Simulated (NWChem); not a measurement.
**Run report: AlBH₇SClO, single-point calculation**

The run: single-point calculation of AlBH₇SClO. Method and program: PBE0/6-31G*, RKS (NWChem 7.3.0).

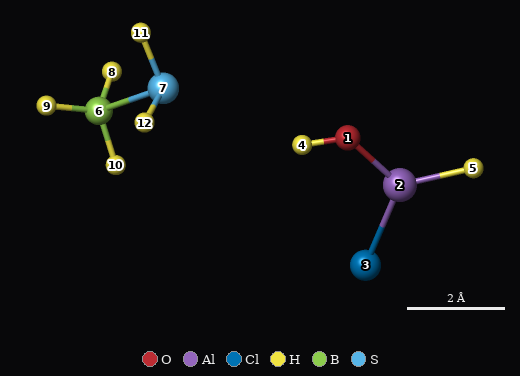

The structure as given in the input (ball-and-stick view, seen at a tilt; atoms are numbered from 1 in the order of the input). Sticks mark near contacts.

### Input
```
start albclh7os
title "AlBClH7OS"
memory stack 880 mb heap 220 mb global 1100 mb
geometry units angstroms noautosym nocenter noautoz
O    -1.120060    0.385640   -0.506120
Al    0.421040    0.199640    0.145780
Cl    1.104940   -1.710660    0.671080
H    -1.729460   -0.334360   -0.661220
H     1.323540    1.459740    0.350480
B    -2.800280   -3.981760   -3.880950
S    -3.027330   -2.180460   -3.103540
H    -2.198030   -3.706860   -4.890730
H    -3.901590   -4.441860   -4.027740
H    -2.114410   -4.499020   -3.032440
H    -3.971840   -1.615570   -3.878590
H    -3.892550   -2.376280   -2.091150
end
basis "ao basis" spherical bse
* library 6-31G*
end
dft
xc pbe0
grid fine
convergence energy 1e-08
iterations 100
mulliken
noprint "final vectors analysis"
end
task dft
```

Hardware: 1 thread of Intel Xeon (Sapphire Rapids), 16 GiB of memory available, shared host.

Launch command:
```bash
nwchem albclh7os.nw > albclh7os.out
```

### Log
```
Northwest Computational Chemistry Package (NWChem) 7.3.0
             --------------------------------------------------------

           Job information
           ---------------

    nwchem branch   = 7.3.0
    use scalapack   = T
    input           = albclh7os.nw
    prefix          = albclh7os.
    data base       = ./albclh7os.db
    status          = startup
    nproc           =        1

           Memory information
           ------------------

    heap     =     28835838 doubles =      220.0 Mbytes
    stack    =    115343355 doubles =      880.0 Mbytes
    global   =    144179200 doubles =     1100.0 Mbytes (distinct from heap & stack)
    total    =    288358393 doubles =     2200.0 Mbytes
    verify   = yes
    hardfail = no

           Directory information
           ---------------------

  0 permanent = .
  0 scratch   = .

                                NWChem Input Module
                                -------------------

                                     AlBClH7OS
                                     ---------

 Scaling coordinates for geometry "geometry" by  1.889725989
 (inverse scale =  0.529177249)

                             Geometry "geometry" -> ""
                             -------------------------

 Output coordinates in angstroms (scale by  1.889725989 to convert to a.u.)

  No.       Tag          Charge          X              Y              Z
 ---- ---------------- ---------- -------------- -------------- --------------
    1 O                    8.0000    -1.12006000     0.38564000    -0.50612000
    2 Al                  13.0000     0.42104000     0.19964000     0.14578000
    3 Cl                  17.0000     1.10494000    -1.71066000     0.67108000
    4 H                    1.0000    -1.72946000    -0.33436000    -0.66122000
    5 H                    1.0000     1.32354000     1.45974000     0.35048000
    6 B                    5.0000    -2.80028000    -3.98176000    -3.88095000
    7 S                   16.0000    -3.02733000    -2.18046000    -3.10354000
    8 H                    1.0000    -2.19803000    -3.70686000    -4.89073000
    9 H                    1.0000    -3.90159000    -4.44186000    -4.02774000
   10 H                    1.0000    -2.11441000    -4.49902000    -3.03244000
   11 H                    1.0000    -3.97184000    -1.61557000    -3.87859000
   12 H                    1.0000    -3.89255000    -2.37628000    -2.09115000

      Atomic Mass
      -----------

      O                 15.994910
      Al                26.981540
      Cl                34.968850
      H                  1.007825
      B                 11.009310
      S                 31.972070

 Effective nuclear repulsion energy (a.u.)     284.7117166502

            Nuclear Dipole moment (a.u.)
            ----------------------------
        X                 Y               Z
 ---------------- ---------------- ----------------
  -120.2357057494  -177.0883955747  -147.4708902310

            XYZ format geometry
            -------------------
    12
 geometry
 O                    -1.12006000     0.38564000    -0.50612000
 Al                    0.42104000     0.19964000     0.14578000
 Cl                    1.10494000    -1.71066000     0.67108000
 H                    -1.72946000    -0.33436000    -0.66122000
 H                     1.32354000     1.45974000     0.35048000
 B                    -2.80028000    -3.98176000    -3.88095000
 S                    -3.02733000    -2.18046000    -3.10354000
 H                    -2.19803000    -3.70686000    -4.89073000
 H                    -3.90159000    -4.44186000    -4.02774000
 H                    -2.11441000    -4.49902000    -3.03244000
 H                    -3.97184000    -1.61557000    -3.87859000
 H                    -3.89255000    -2.37628000    -2.09115000

 ==============================================================================
                                internuclear distances
 ------------------------------------------------------------------------------
       center one      |      center two      | atomic units |  angstroms
 ------------------------------------------------------------------------------
    2 Al               |   1 O                |     3.18157  |     1.68361
    3 Cl               |   2 Al               |     3.96073  |     2.09593
    4 H                |   1 O                |     1.80647  |     0.95594
    5 H                |   2 Al               |     2.95442  |     1.56341
    7 S                |   6 B                |     3.73220  |     1.97499
    8 H                |   6 B                |     2.28175  |     1.20745
    9 H                |   6 B                |     2.27249  |     1.20255
   10 H                |   6 B                |     2.28176  |     1.20745
   11 H                |   7 S                |     2.54370  |     1.34607
   12 H                |   7 S                |     2.54369  |     1.34606
 ------------------------------------------------------------------------------
                         number of included internuclear distances:         10
 ==============================================================================

 ==============================================================================
                                 internuclear angles
 ------------------------------------------------------------------------------
        center 1       |       center 2       |       center 3       |  degrees
 ------------------------------------------------------------------------------
    2 Al               |   1 O                |   4 H                |   124.27
    1 O                |   2 Al               |   3 Cl               |   119.76
    1 O                |   2 Al               |   5 H                |   119.34
    3 Cl               |   2 Al               |   5 H                |   120.89
    7 S                |   6 B                |   8 H                |   100.30
    7 S                |   6 B                |   9 H                |   106.96
    7 S                |   6 B                |  10 H                |   100.34
    8 H                |   6 B                |   9 H                |   116.22
    8 H                |   6 B                |  10 H                |   113.70
    9 H                |   6 B                |  10 H                |   116.24
    6 B                |   7 S                |  11 H                |   103.70
    6 B                |   7 S                |  12 H                |   103.73
   11 H                |   7 S                |  12 H                |    92.47
 ------------------------------------------------------------------------------
                            number of included internuclear angles:         13
 ==============================================================================

 Summary of "ao basis" -> "" (spherical)
 ------------------------------------------------------------------------------
       Tag                 Description            Shells   Functions and Types
 ---------------- ------------------------------  ------  ---------------------
 *                           6-31G*                   on all atoms

                                 NWChem DFT Module
                                 -----------------

                                     AlBClH7OS

                      Basis "ao basis" -> "ao basis" (spherical)
                      -----
  [basis functions not shown]

 Summary of "ao basis" -> "ao basis" (spherical)
 ------------------------------------------------------------------------------
       Tag                 Description            Shells   Functions and Types
 ---------------- ------------------------------  ------  ---------------------
 O                           6-31G*                  6       14   3s2p1d
 Al                          6-31G*                  8       18   4s3p1d
 Cl                          6-31G*                  8       18   4s3p1d
 H                           6-31G*                  2        2   2s
 B                           6-31G*                  6       14   3s2p1d
 S                           6-31G*                  8       18   4s3p1d

 Summary of "ao basis" -> "ao basis" (spherical)
 ------------------------------------------------------------------------------
       Tag                 Description            Shells   Functions and Types
 ---------------- ------------------------------  ------  ---------------------
 O                           6-31G*                  6       14   3s2p1d
 Al                          6-31G*                  8       18   4s3p1d
 Cl                          6-31G*                  8       18   4s3p1d
 H                           6-31G*                  2        2   2s
 B                           6-31G*                  6       14   3s2p1d
 S                           6-31G*                  8       18   4s3p1d

  Caching 1-el integrals
  itol2e modified to match energy
  convergence criterion.
  tol_rho modified to match energy
  convergence criterion.

            General Information
            -------------------
          SCF calculation type: DFT
          Wavefunction type:  closed shell.
          No. of atoms     :    12
          No. of electrons :    66
           Alpha electrons :    33
            Beta electrons :    33
          Charge           :     0
          Spin multiplicity:     1
          Use of symmetry is: off; symmetry adaption is: off
          Maximum number of iterations: 100
          AO basis - number of functions:    96
                     number of shells:    50
          Convergence on energy requested:  1.00D-08
          Convergence on density requested:  1.00D-05
          Convergence on gradient requested:  5.00D-04

              XC Information
              --------------
                         PBE0 Method XC Functional
                     Hartree-Fock (Exact) Exchange  0.250
          PerdewBurkeErnzerhof Exchange Functional  0.750
            Perdew 1991 LDA Correlation Functional  1.000 local
           PerdewBurkeErnz. Correlation Functional  1.000 non-local

             Grid Information
             ----------------
          Grid used for XC integration:  fine
          Radial quadrature: Mura-Knowles
          Angular quadrature: Lebedev.
          Tag              B.-S. Rad. Rad. Pts. Rad. Cut. Ang. Pts.
          ---              ---------- --------- --------- ---------
          O                   0.60       70          14.0       590
          Al                  1.25      123          15.0       770
          Cl                  1.00      123          15.0       770
          H                   0.35       60          19.0       590
          B                   0.85       70          17.0       590
          S                   1.00      123          15.0       770
          Grid pruning is: on
          Number of quadrature shells:   929
          Spatial weights used:  Erf1

          Convergence Information
          -----------------------
          Convergence aids based upon iterative change in
          total energy or number of iterations.
          Levelshifting, if invoked, occurs when the
          HOMO/LUMO gap drops below (HL_TOL):  1.00D-02
          DIIS, if invoked, will attempt to extrapolate
          using up to (NFOCK): 10 stored Fock matrices.

                    Damping( 0%)  Levelshifting(0.5)       DIIS
                  --------------- ------------------- ---------------
          dE  on:    start            ASAP                start
          dE off:    2 iters        100 iters           100 iters

      Screening Tolerance Information
      -------------------------------
          Density screening/tol_rho:  1.00D-11
          AO Gaussian exp screening on grid/accAOfunc:  18
          CD Gaussian exp screening on grid/accCDfunc:  20
          XC Gaussian exp screening on grid/accXCfunc:  20
          Schwarz screening/accCoul:  1.00D-09

      Superposition of Atomic Density Guess
      -------------------------------------

 Sum of atomic energies:       -1201.53298248

      Non-variational initial energy
      ------------------------------

 Total energy =   -1202.853804
 1-e energy   =   -2226.870931
 2-e energy   =     739.305410
 HOMO         =      -0.346685
 LUMO         =       0.006562

   Time after variat. SCF:      0.6

     ---------------------------------------------
      Total Density - Mulliken Population Analysis
     ---------------------------------------------

    Atom       Charge   Shell Charges
 -----------   ------   -------------------------------------------------------
    1 O    8     9.15   2.00  0.94  3.21  0.91  2.09  0.01
    2 Al  13    11.88   2.00  2.00  5.97  0.72  0.70  0.21  0.11  0.17
    3 Cl  17    17.46   2.00  2.00  5.98  1.38  3.75  0.55  1.79  0.01
    4 H    1     0.44   0.35  0.08
    5 H    1     1.07   0.45  0.62
    6 B    5     5.48   2.00  0.63  1.45  0.61  0.75  0.04
    7 S   16    16.05   2.00  2.00  5.98  1.29  2.95  0.52  1.27  0.05
    8 H    1     1.01   0.50  0.51
    9 H    1     1.01   0.50  0.51
   10 H    1     1.01   0.50  0.51
   11 H    1     0.72   0.40  0.32
   12 H    1     0.72   0.40  0.32
   Time prior to 1st pass:      0.6

 Grid_pts file          = ./albclh7os.gridpts.0
 Record size in doubles =  12289        No. of grid_pts per rec  =   3070
 Max. records in memory =    258        Max. recs in file   = *********

           Memory utilization after 1st SCF pass:
           Heap Space remaining (MW):        0.00                2026
          Stack Space remaining (MW):      115.34           115342532

   convergence    iter        energy       DeltaE   RMS-Dens  Diis-err    time
 ---------------- ----- ----------------- --------- --------- ---------  ------
 d= 0,ls=0.0,diis     1  -1204.4679219115 -1.49D+03  1.44D-02  8.64D-01     2.9
 d= 0,ls=0.0,diis     2  -1204.4244009574  4.35D-02  7.40D-03  1.50D+00     4.7
 d= 0,ls=0.0,diis     3  -1204.5766574940 -1.52D-01  2.03D-03  5.58D-02     6.9
 d= 0,ls=0.0,diis     4  -1204.5820619766 -5.40D-03  7.25D-04  4.45D-03     9.0
 d= 0,ls=0.0,diis     5  -1204.5827586059 -6.97D-04  1.29D-04  1.37D-04    11.1
  Resetting Diis
 d= 0,ls=0.0,diis     6  -1204.5827799100 -2.13D-05  2.49D-05  4.03D-06    13.2
 d= 0,ls=0.0,diis     7  -1204.5827805523 -6.42D-07  6.57D-06  1.47D-07    15.4
 d= 0,ls=0.0,diis     8  -1204.5827805598 -7.48D-09  3.09D-06  1.06D-07    17.5

         Total DFT energy =    -1204.582780559788
      One electron energy =    -2230.433638375608
           Coulomb energy =      828.566924879872
    Exchange-Corr. energy =      -87.427783714224
 Nuclear repulsion energy =      284.711716650172

 Numeric. integr. density =       65.999999207152

     Total iterative time =     16.9s

     ---------------------------------------------
      Total Density - Mulliken Population Analysis
     ---------------------------------------------

    Atom       Charge   Shell Charges
 -----------   ------   -------------------------------------------------------
    1 O    8     8.78   2.00  0.89  2.92  0.96  1.99  0.02
    2 Al  13    12.32   2.00  2.00  5.97  0.75  1.10  0.10  0.14  0.27
    3 Cl  17    17.28   2.00  2.00  5.97  1.39  3.64  0.55  1.72  0.01
    4 H    1     0.56   0.47  0.09
    5 H    1     1.07   0.48  0.59
    6 B    5     5.30   2.00  0.54  1.55  0.52  0.65  0.04
    7 S   16    16.06   2.00  2.00  5.97  1.36  3.09  0.51  1.04  0.08
    8 H    1     1.00   0.50  0.49
    9 H    1     1.01   0.51  0.50
   10 H    1     1.00   0.50  0.49
   11 H    1     0.81   0.50  0.32
   12 H    1     0.82   0.50  0.32

     -------------------------------------------
      Total Density - Lowdin Population Analysis
     -------------------------------------------

    Atom       Charge   Shell Charges
 -----------   ------   -------------------------------------------------------
    1 O    8     8.49   1.99  0.84  2.78  0.70  2.15  0.02
    2 Al  13    12.66   2.00  1.97  5.89  0.55  1.10  0.28  0.43  0.43
    3 Cl  17    17.15   2.00  1.99  5.91  1.15  3.36  0.64  2.08  0.01
    4 H    1     0.66   0.44  0.22
    5 H    1     1.05   0.46  0.58
    6 B    5     5.61   1.99  0.46  1.42  0.43  1.23  0.09
    7 S   16    15.76   2.00  1.99  5.90  1.07  2.75  0.52  1.45  0.09
    8 H    1     0.96   0.48  0.48
    9 H    1     0.97   0.48  0.49
   10 H    1     0.96   0.48  0.48
   11 H    1     0.86   0.48  0.38
   12 H    1     0.87   0.48  0.39

 center of mass
 --------------
 x =  -1.65594929 y =  -2.62017171 z =  -2.08228234

 moments of inertia (a.u.)
 ------------------
        2355.719254029122        -575.470362776962       -1398.419257872994
        -575.470362776962        2920.899852480259        -752.019263825811
       -1398.419257872994        -752.019263825811        2357.940605143553

     Multipole analysis of the density
     ---------------------------------

     L   x y z        total         alpha         beta         nuclear
     -   - - -        -----         -----         ----         -------
     0   0 0 0     -0.000000    -33.000000    -33.000000     66.000000

     1   1 0 0     -1.110056     59.562825     59.562825   -120.235706
     1   0 1 0      1.260804     89.174600     89.174600   -177.088396
     1   0 0 1      0.376188     73.923539     73.923539   -147.470890

     2   2 0 0    -30.732833   -513.769518   -513.769518    996.806204
     2   1 1 0     -1.262657   -322.094461   -322.094461    642.926264
     2   1 0 1      0.412656   -500.873249   -500.873249   1002.159155
     2   0 2 0    -58.399752   -513.097007   -513.097007    967.794262
     2   0 1 1    -10.435615   -409.589700   -409.589700    808.743784
     2   0 0 2    -45.030453   -573.737084   -573.737084   1102.443715

 Task  times  cpu:       17.5s     wall:       17.5s
 Total times  cpu:       17.5s     wall:       17.5s
```

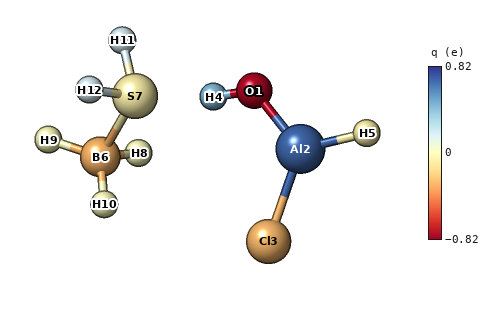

Mulliken charges, as the colour of each atom (ball-and-stick view, seen at a tilt; atoms are numbered from 1 in the order of the input). By element: O −0.78, Al +0.68, Cl −0.28, H −0.07 to +0.44, B −0.30 and S −0.06 e.

### Results in brief

```json
{"quantity": "outcome", "value": "converged"}
{"quantity": "total energy", "value": "−1204.582781 hartree"}
{"quantity": "basis functions", "value": "96"}
{"quantity": "dipole moment", "value": "4.38 D"}
{"quantity": "wall time", "value": "18 s"}
{"quantity": "peak memory", "value": "0.12 GiB"}
```
